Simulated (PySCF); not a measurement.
# aluminum bromide (AlBr3): NMR shifts and electronic excitations in gas and solvents

Aim: compute the NMR shifts and electronic excitations of aluminum bromide (AlBr3) (`[Br][Al]([Br])[Br]`), and see what a dielectric continuum does where one was used.

Programs: PySCF 2.14.0, with density-fitted response routines of our own. Each step states its level of theory. These are calculated values for one molecule, in the gas phase or a continuum, unless marked as measured. Atoms count from 0, in the outputs and in this text.

**1. Starting geometry**

4 atoms, charge 0, multiplicity 1; geometry from: GFN2-xTB.

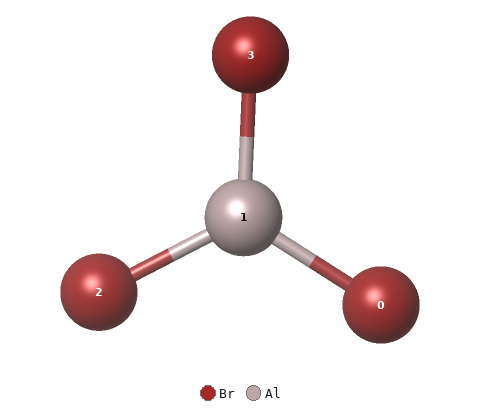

The starting geometry (bromine red, aluminium light grey), atoms numbered.

**2. Relaxing the molecule at PBE0-D3(BJ)/def2-SVP**

The job: settings as JSON, then the geometry in Å.

```
{"job": {"xc": "PBE0", "basis": "def2-SVP", "d3": "d3bj", "grid": 1, "kind": "geom"}, "charge": 0, "multiplicity": 1}
Br    -1.808365    -1.242477     0.780547
Al     0.002623     0.001224     0.317350
Br     2.052661    -0.774726     0.802883
Br    -0.236685     2.020751    -0.634079
```

Run with:

```
OMP_NUM_THREADS=1 python probes_run.py task.json out
```

The driver reads the jobs from task.json and runs them one after another.

Output:

```text
step   0  E = -7963.09241387  max force = 0.004106
step   1  E = -7963.09257895  max force = 0.000985
step   2  E = -7963.09257119  max force = 0.001068
step   3  E = -7963.09257879  max force = 0.001003
step   4  E = -7963.09258880  max force = 0.000895
step   5  E = -7963.09260105  max force = 0.000734
step   6  E = -7963.09260051  max force = 0.000700
optimisation converged
```

Wall time 47 s (1 thread of Arm Neoverse V1, shared host); peak memory 0.49 GiB.

Step by step:

| step | energy from step 0 (eV) | largest force component (eV/Å) |
| --- | --- | --- |
| 0 | 0.0000 | 0.2111 |
| 1 | -0.0045 | 0.0507 |
| 2 | -0.0043 | 0.0549 |
| 3 | -0.0045 | 0.0516 |
| 4 | -0.0048 | 0.0460 |
| 5 | -0.0051 | 0.0377 |
| 6 | -0.0051 | 0.0360 |

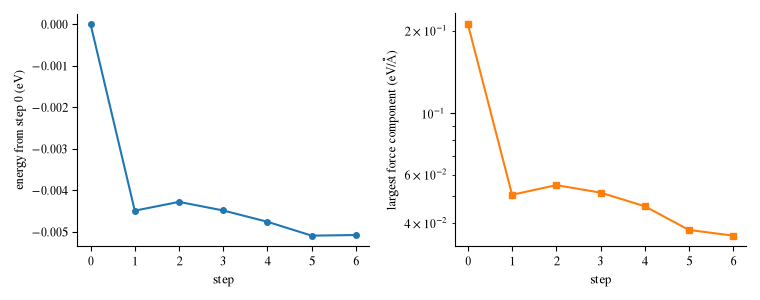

Energy and largest force along the relaxation.

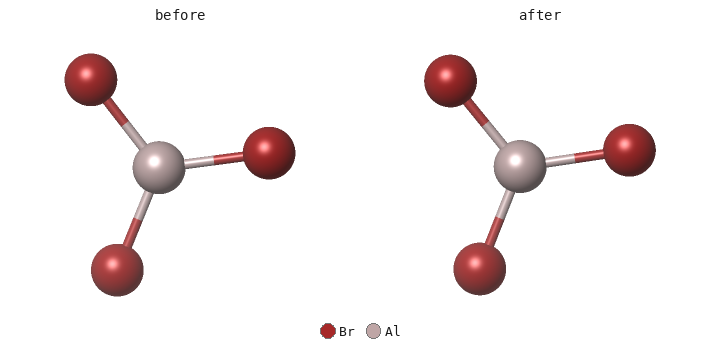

The geometry before (left) and after (right).

Distances of close pairs at the start and the end, largest changes first:

| bond | before (Å) | after (Å) | change (Å) |
| --- | --- | --- | --- |
| Br0–Al1 | 2.245 | 2.229 | -0.016 |
| Al1–Br2 | 2.245 | 2.230 | -0.015 |
| Al1–Br3 | 2.245 | 2.230 | -0.015 |

The next job starts from the end point, and lists it.

| at the end point | value |
| --- | --- |
| point group (found at 0.08 Å tolerance) | D3h |
| rotational constants (GHz, main isotopes) | 0.864, 0.853, 0.429 |
| dipole moment (D) | 0.03 |

**3. Shielding tensors: PBE0/pcSseg-1 in benzene**

The job: settings as JSON, then the geometry in Å.

```
{"job": {"kind": "nmr", "xc": "PBE0", "basis": "pcSseg-1", "solvent": "benzene", "pop": true}, "charge": 0, "multiplicity": 1}
Br    -1.815918    -1.223157     0.716538
Al     0.006219    -0.003466     0.316629
Br     2.023345    -0.758564     0.895310
Br    -0.203412     1.989959    -0.661776
```

Level: GIAO PBE0/pcSseg-1 NMR shielding, non-relativistic, IEF-PCM benzene.

Output:

```text
coarse grid: 28352 points
cycle   1  E = -7963.2258959638  dE = -3.264e+00  |g| = 1.172e+00  |ddm| = 2.401e+00
cycle   2  E = -7963.2431235782  dE = -1.723e-02  |g| = 5.328e-01  |ddm| = 7.305e-01
cycle   3  E = -7963.2661368029  dE = -2.301e-02  |g| = 1.295e-01  |ddm| = 4.899e-01
cycle   4  E = -7963.2704826506  dE = -4.346e-03  |g| = 4.624e-02  |ddm| = 1.870e-01
cycle   5  E = -7963.2709688137  dE = -4.862e-04  |g| = 4.299e-03  |ddm| = 4.963e-02
cycle   6  E = -7963.2709721072  dE = -3.293e-06  |g| = 4.075e-04  |ddm| = 5.506e-03
final grid: 51112 points
cycle   7  E = -7963.2708946862  dE = -7.580e-08  |g| = 3.222e-04  |ddm| = 9.467e-04
cycle   8  E = -7963.2708946921  dE = -5.823e-09  |g| = 2.882e-04  |ddm| = 5.431e-04
cycle   9  E = -7963.2708947023  dE = -1.019e-08  |g| = 1.950e-05  |ddm| = 2.172e-04
cycle  10  E = -7963.2708947023  dE = -7.640e-11  |g| = 6.247e-06  |ddm| = 2.717e-05
converged SCF energy = -7963.2708947023

GIAO shielding tensors (ppm)
atom      isotropic    diamagn.    paramagn.     s11        s22        s33       span
  0 Br    2534.646    3124.067    -589.421   2310.675   2402.031   2891.232    580.557
  1 Al     380.772     793.145    -412.373    334.682    402.477    405.159     70.477
  2 Br    2537.037    3124.044    -587.007   2311.395   2405.125   2894.591    583.195
  3 Br    2532.687    3124.192    -591.505   2309.121   2398.755   2890.184    581.063
```

It took 13 s on 1 thread of Arm Neoverse V1, shared host; peak memory 0.82 GiB.

Shifts follow as δ = σ(reference) − σ, with reference shieldings (ppm) from runs at the same level and on the same kind of geometry: ²⁷Al AlH4- 483.4. The references are single molecules in the same continuum. Shifts against hydride references such as AlH4− lie on their own scale. Atoms listed in one row are averaged.

| atoms | environment | σ (ppm) | δ (ppm) |
| --- | --- | --- | --- |
| Br0, Br2, Br3 | bromine bonded to Al | 2535 | – |
| Al1 | aluminium bonded to 3 Br | 380.8 | 102.7 |

Charges from the same density, by scheme (e):

| atoms | Mulliken | IAO | Hirshfeld | ESP fit |
| --- | --- | --- | --- | --- |
| Br0, Br2, Br3 | -0.33 | -0.26 | -0.15 | -0.18 |
| Al1 | 0.99 | 0.77 | 0.44 | 0.54 |

ESP fit charges:

| atom | value (e) |
| --- | --- |
| Br0 | -0.18 |
| Al1 | 0.54 |
| Br2 | -0.18 |
| Br3 | -0.18 |

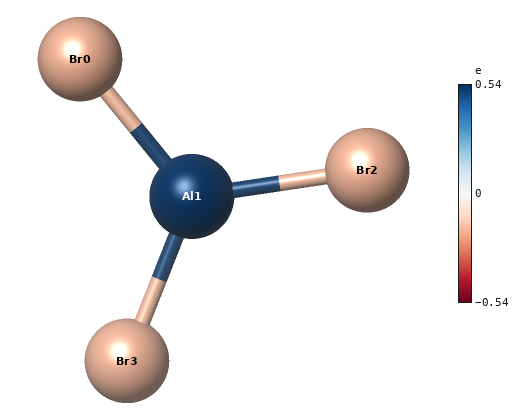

ESP fit charges, as colours on the atoms.

Mayer bond orders: Br0–Al1 1.02, Al1–Br2 1.02, Al1–Br3 1.02.

**4. NMR shieldings: PBE0/pcSseg-1 in dichloromethane**

The job: settings as JSON, then the geometry in Å.

```
{"job": {"kind": "nmr", "xc": "PBE0", "basis": "pcSseg-1", "solvent": "dichloromethane", "pop": false}, "charge": 0, "multiplicity": 1}
Br    -1.815918    -1.223157     0.716538
Al     0.006219    -0.003466     0.316629
Br     2.023345    -0.758564     0.895310
Br    -0.203412     1.989959    -0.661776
```

With the program's defaults for keys left out, this is: GIAO PBE0/pcSseg-1 NMR shielding, non-relativistic, IEF-PCM dichloromethane.

Output:

```text
coarse grid: 28352 points
cycle   1  E = -7963.2311058494  dE = -3.269e+00  |g| = 1.170e+00  |ddm| = 2.400e+00
cycle   2  E = -7963.2523958570  dE = -2.129e-02  |g| = 5.185e-01  |ddm| = 6.813e-01
cycle   3  E = -7963.2718058274  dE = -1.941e-02  |g| = 1.031e-01  |ddm| = 4.049e-01
cycle   4  E = -7963.2739701817  dE = -2.164e-03  |g| = 2.960e-02  |ddm| = 1.314e-01
cycle   5  E = -7963.2741918927  dE = -2.217e-04  |g| = 3.673e-03  |ddm| = 3.423e-02
cycle   6  E = -7963.2741943030  dE = -2.410e-06  |g| = 3.328e-04  |ddm| = 4.676e-03
final grid: 51112 points
cycle   7  E = -7963.2741167899  dE = -7.216e-08  |g| = 2.634e-04  |ddm| = 8.680e-04
cycle   8  E = -7963.2741167946  dE = -4.658e-09  |g| = 2.352e-04  |ddm| = 4.483e-04
cycle   9  E = -7963.2741168006  dE = -6.039e-09  |g| = 1.465e-05  |ddm| = 1.702e-04
cycle  10  E = -7963.2741168006  dE = -3.274e-11  |g| = 1.310e-06  |ddm| = 1.419e-05
converged SCF energy = -7963.2741168006

GIAO shielding tensors (ppm)
atom      isotropic    diamagn.    paramagn.     s11        s22        s33       span
  0 Br    2554.836    3124.205    -569.369   2340.874   2415.253   2908.382    567.509
  1 Al     385.182     792.828    -407.646    336.012    408.354    411.180     75.167
  2 Br    2557.086    3124.182    -567.096   2341.499   2418.249   2911.510    570.010
  3 Br    2553.138    3124.332    -571.194   2339.637   2412.257   2907.520    567.883
```

Run time: 12 s. Hardware: 1 thread of Arm Neoverse V1, shared host; peak memory 0.83 GiB.

This run: σ Br0 2555, Al1 385.2 ppm (means over like atoms).

**5. TDDFT and polarisability: PBE0/def2-SVPD**

The job: settings as JSON, then the geometry in Å.

```
{"job": {"kind": "uv", "xc": "PBE0", "basis": "def2-SVPD", "dynamic": true, "nstates": 6, "ntriplets": 0}, "charge": 0, "multiplicity": 1}
Br    -1.815918    -1.223157     0.716538
Al     0.006219    -0.003466     0.316629
Br     2.023345    -0.758564     0.895310
Br    -0.203412     1.989959    -0.661776
```

Level: TDDFT PBE0/def2-SVPD, vertical, gas phase, core orbitals frozen in the response.

Output:

```text
coarse grid: 28352 points
cycle   1  E = -7963.0694549178  dE = -2.852e+00  |g| = 2.999e-01  |ddm| = 2.742e+00
cycle   2  E = -7963.0580738696  dE =  1.138e-02  |g| = 3.340e-01  |ddm| = 1.110e+00
cycle   3  E = -7963.0962598193  dE = -3.819e-02  |g| = 7.130e-02  |ddm| = 6.174e-01
cycle   4  E = -7963.0972548743  dE = -9.951e-04  |g| = 2.068e-03  |ddm| = 6.187e-02
cycle   5  E = -7963.0972561647  dE = -1.290e-06  |g| = 4.962e-04  |ddm| = 5.144e-03
final grid: 51112 points
cycle   6  E = -7963.0971242022  dE = -6.231e-08  |g| = 3.951e-04  |ddm| = 1.171e-03
cycle   7  E = -7963.0971241969  dE =  5.297e-09  |g| = 3.774e-04  |ddm| = 8.032e-04
cycle   8  E = -7963.0971242325  dE = -3.554e-08  |g| = 6.693e-05  |ddm| = 5.132e-04
cycle   9  E = -7963.0971242336  dE = -1.155e-09  |g| = 4.390e-06  |ddm| = 9.465e-05
cycle  10  E = -7963.0971242336  dE =  1.637e-11  |g| = 1.340e-06  |ddm| = 5.969e-06
converged SCF energy = -7963.0971242336

Static polarisability (au): isotropic 87.476, principal 67.486 97.295 97.647

Singlet excitations
state   eV       nm        f      main configurations
  1   5.6689    218.7   0.00001   H->L 0.99
  2   5.7503    215.6   0.00000   H->L+1 0.99
  3   6.0685    204.3   0.00001   H-1->L 0.98
  4   6.0796    203.9   0.00001   H-2->L 0.98
  5   6.2654    197.9   0.01288   H-3->L 0.73, H-1->L+1 0.23
  6   6.2731    197.6   0.01313   H-4->L 0.73, H-2->L+1 0.23
```

Wall time 14 s (1 thread of Arm Neoverse V1, shared host); peak memory 0.69 GiB.

The orbitals next to the gap, with their largest atomic shares:

| orbital | eV | atoms |
| --- | --- | --- |
| HOMO−3 | -9.29 | Br2 53 %, Br3 20 %, Br0 17 % |
| HOMO−2 | -9.15 | Br2 56 %, Br0 32 %, Al1 9 % |
| HOMO−1 | -9.13 | Br3 58 %, Br0 28 %, Al1 9 % |
| HOMO | -8.67 | Br3 35 %, Br0 33 %, Br2 32 % |
| LUMO | -1.74 | Al1 43 %, Br2 19 %, Br0 19 % |
| LUMO+1 | -1.57 | Al1 47 %, Br2 18 %, Br0 18 % |
| LUMO+2 | 0.37 | Al1 48 %, Br2 17 %, Br0 17 % |

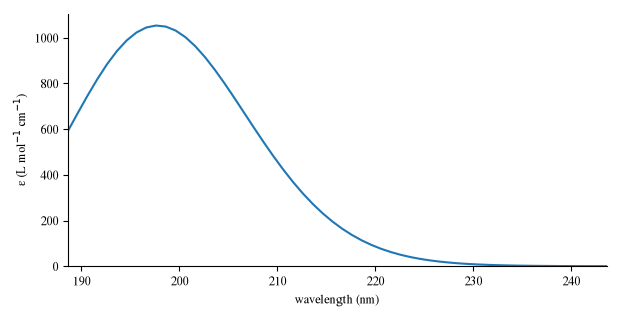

Absorption spectrum: each of the 6 states is a Gaussian band of 0.4 eV half-width at 1/e. Beyond the last state computed it falls off for lack of states.

Ground-state properties from the same run:

| property | computed |
| --- | --- |
| dipole moment (D) | 0.03 |
| polarisability (Å³) | 12.96 |
| HOMO–LUMO gap (eV) | 6.93 |
| −ε(HOMO) (eV) | 8.67 |
| C6 with itself (au) | 2559 |

**6. Excited states and response: PBE0/def2-SVPD in benzene**

The job: settings as JSON, then the geometry in Å.

```
{"job": {"kind": "uv", "xc": "PBE0", "basis": "def2-SVPD", "solvent": "benzene", "nstates": 6, "ntriplets": 0}, "charge": 0, "multiplicity": 1}
Br    -1.815918    -1.223157     0.716538
Al     0.006219    -0.003466     0.316629
Br     2.023345    -0.758564     0.895310
Br    -0.203412     1.989959    -0.661776
```

With the program's defaults for keys left out, this is: TDDFT PBE0/def2-SVPD, vertical, IEF-PCM benzene (non-equilibrium linear response), core orbitals frozen in the response.

Output:

```text
coarse grid: 28352 points
cycle   1  E = -7963.0742068732  dE = -2.857e+00  |g| = 2.916e-01  |ddm| = 2.743e+00
cycle   2  E = -7963.0716620895  dE =  2.545e-03  |g| = 2.826e-01  |ddm| = 1.081e+00
cycle   3  E = -7963.0994983942  dE = -2.784e-02  |g| = 6.620e-02  |ddm| = 5.765e-01
cycle   4  E = -7963.1003021419  dE = -8.037e-04  |g| = 2.650e-03  |ddm| = 6.162e-02
cycle   5  E = -7963.1003037343  dE = -1.592e-06  |g| = 1.041e-03  |ddm| = 5.726e-03
final grid: 51112 points
cycle   6  E = -7963.1001718666  dE = -1.311e-07  |g| = 8.748e-04  |ddm| = 2.233e-03
cycle   7  E = -7963.1001718968  dE = -3.015e-08  |g| = 7.502e-04  |ddm| = 1.740e-03
cycle   8  E = -7963.1001719946  dE = -9.784e-08  |g| = 6.127e-05  |ddm| = 8.592e-04
cycle   9  E = -7963.1001719957  dE = -1.075e-09  |g| = 8.916e-06  |ddm| = 1.072e-04
cycle  10  E = -7963.1001719957  dE =  9.095e-12  |g| = 8.224e-07  |ddm| = 9.868e-06
converged SCF energy = -7963.1001719957

Static polarisability (au): isotropic 100.763, principal 78.350 111.763 112.177

Singlet excitations
state   eV       nm        f      main configurations
  1   5.7609    215.2   0.00001   H->L 0.99
  2   5.8953    210.3   0.00000   H->L+1 1.00
  3   6.1340    202.1   0.00002   H-1->L 0.98
  4   6.1437    201.8   0.00001   H-2->L 0.98
  5   6.3556    195.1   0.03075   H-3->L 0.79, H-1->L+1 0.18
  6   6.3639    194.8   0.03074   H-4->L 0.79, H-2->L+1 0.18
```

Wall time 12 s (1 thread of Arm Neoverse V1, shared host); peak memory 0.7 GiB.

In short: HOMO -8.57 eV, LUMO -1.55 eV; lowest singlet 5.76 eV.

**7. Ultraviolet spectrum: PBE0/def2-SVPD in dichloromethane**

The job: settings as JSON, then the geometry in Å.

```
{"job": {"kind": "uv", "xc": "PBE0", "basis": "def2-SVPD", "solvent": "dichloromethane", "nstates": 6, "ntriplets": 0}, "charge": 0, "multiplicity": 1}
Br    -1.815918    -1.223157     0.716538
Al     0.006219    -0.003466     0.316629
Br     2.023345    -0.758564     0.895310
Br    -0.203412     1.989959    -0.661776
```

With the program's defaults for keys left out, this is: TDDFT PBE0/def2-SVPD, vertical, IEF-PCM dichloromethane (non-equilibrium linear response), core orbitals frozen in the response.

Output:

```text
coarse grid: 28352 points
cycle   1  E = -7963.0789523603  dE = -2.861e+00  |g| = 2.841e-01  |ddm| = 2.743e+00
cycle   2  E = -7963.0822138302  dE = -3.261e-03  |g| = 2.416e-01  |ddm| = 1.059e+00
cycle   3  E = -7963.1027220784  dE = -2.051e-02  |g| = 6.167e-02  |ddm| = 5.374e-01
cycle   4  E = -7963.1033656378  dE = -6.436e-04  |g| = 3.103e-03  |ddm| = 6.111e-02
cycle   5  E = -7963.1033677812  dE = -2.143e-06  |g| = 1.262e-03  |ddm| = 7.084e-03
final grid: 51112 points
cycle   6  E = -7963.1032360306  dE = -2.043e-07  |g| = 1.051e-03  |ddm| = 2.788e-03
cycle   7  E = -7963.1032360960  dE = -6.541e-08  |g| = 8.848e-04  |ddm| = 2.114e-03
cycle   8  E = -7963.1032362080  dE = -1.120e-07  |g| = 2.789e-05  |ddm| = 9.250e-04
cycle   9  E = -7963.1032362082  dE = -1.965e-10  |g| = 1.015e-05  |ddm| = 6.557e-05
converged SCF energy = -7963.1032362082

Static polarisability (au): isotropic 115.532, principal 93.017 126.568 127.012

Singlet excitations
state   eV       nm        f      main configurations
  1   5.8580    211.6   0.00001   H->L 0.99
  2   6.0492    205.0   0.00000   H->L+1 1.00
  3   6.2110    199.6   0.00001   H-1->L 0.98
  4   6.2190    199.4   0.00001   H-2->L 0.98
  5   6.4538    192.1   0.04139   H-3->L 0.83, H-1->L+1 0.15
  6   6.4632    191.8   0.04083   H-4->L 0.82, H-2->L+1 0.15
```

Wall time 11 s (1 thread of Arm Neoverse V1, shared host); peak memory 0.7 GiB.

This run: HOMO -8.52 eV, LUMO -1.40 eV; lowest singlet 5.86 eV.

**8. Comparing the runs: NMR shifts**

Isotropic shieldings (ppm), means over like atoms, with basis size and wall time:

| run | Br0 | Al1 | functions | time |
| --- | --- | --- | --- | --- |
| PBE0/pcSseg-1 in benzene | 2535 | 380.8 | 147 | 13 s |
| PBE0/pcSseg-1 in dichloromethane | 2555 | 385.2 | 147 | 12 s |

The continuum's effect on the ground state:

| solvent | ε | polarisation energy (Eh) | μ (D) |
| --- | --- | --- | --- |
| benzene | 2.27 | -0.0034 | 0.04 |
| dichloromethane | 8.93 | -0.0071 | 0.05 |

**9. Side by side: electronic excitations**

Excitations and ground-state properties, with basis size and wall time:

| run | lowest singlet (eV) | brightest (eV) | f | gap (eV) | α (Å³) | μ (D) | functions | time |
| --- | --- | --- | --- | --- | --- | --- | --- | --- |
| PBE0/def2-SVPD | 5.67 | 6.27 | 0.013 | 6.93 | 12.96 | 0.03 | 147 | 14 s |
| PBE0/def2-SVPD in benzene | 5.76 | 6.36 | 0.031 | 7.02 | 14.93 | 0.04 | 147 | 12 s |
| PBE0/def2-SVPD in dichloromethane | 5.86 | 6.45 | 0.041 | 7.12 | 17.12 | 0.05 | 147 | 11 s |

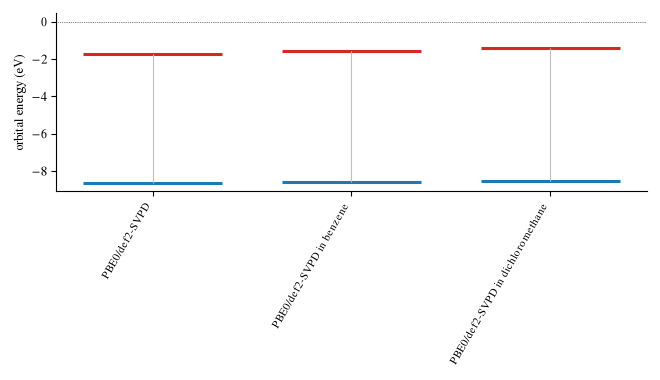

HOMO (blue) and LUMO (red) run by run.

The continuum's effect on the ground state:

| solvent | ε | polarisation energy (Eh) | μ (D) |
| --- | --- | --- | --- |
| benzene | 2.27 | -0.0032 | 0.04 |
| dichloromethane | 8.93 | -0.0068 | 0.05 |

**10. Summary of results**

| quantity | value |
| --- | --- |
| point group | D3h |
| rotational constants (main isotopes) | 0.86, 0.85, 0.43 GHz |
| ²⁷Al shifts against AlH4- (PBE0/pcSseg-1, benzene) | 102.7 ppm |
| shieldings of Br (PBE0/pcSseg-1, benzene, means over atoms that exchange) | Br0 2534.8 ppm |
| lowest singlet (PBE0/def2-SVPD) | 5.67 eV (219 nm), f = 0.000 |
| brightest single state of those computed | state 6, 6.27 eV, f = 0.013 |
| range of the shielding of Br0 | 2535 to 2555 ppm |
| range of the lowest singlet | 5.67 to 5.86 eV |

**Reading.** Over 6 steps the energy fell by 0.005 eV; of the bonded pairs, Br0–Al1 (with another pair as far) changed most, 2.245 to 2.229 Å. No frequency check was run at this level, so the end point may be a saddle. At PBE0/pcSseg-1: The largest span, 582 ppm, is at Br0, Br2, Br3, where the paramagnetic term is -589 ppm. The lowest singlet, at 5.67 eV, is HOMO→LUMO 0.99 and is dark; of the 6 states computed, the strongest absorption comes from states 5 to 6 together at 6.27 eV (the last computed, so partners may be missing). In ppm, Br0 (with its like atoms) moves most: its shielding spreads over 20 ppm, from 2535 (PBE0/pcSseg-1 in benzene) to 2555 (PBE0/pcSseg-1 in dichloromethane). The continuum holds electrostatics alone: no hydrogen bonds to the solvent, and the gas-phase geometry is kept. The lowest singlet runs from 5.67 eV (PBE0/def2-SVPD) to 5.86 eV (PBE0/def2-SVPD in dichloromethane), while the orbital gap spans 6.93 to 7.12 eV. The lowest state need not be the same one in every run. Spin-orbit coupling is left out, which matters for shieldings and couplings at and beside the heavy atoms.
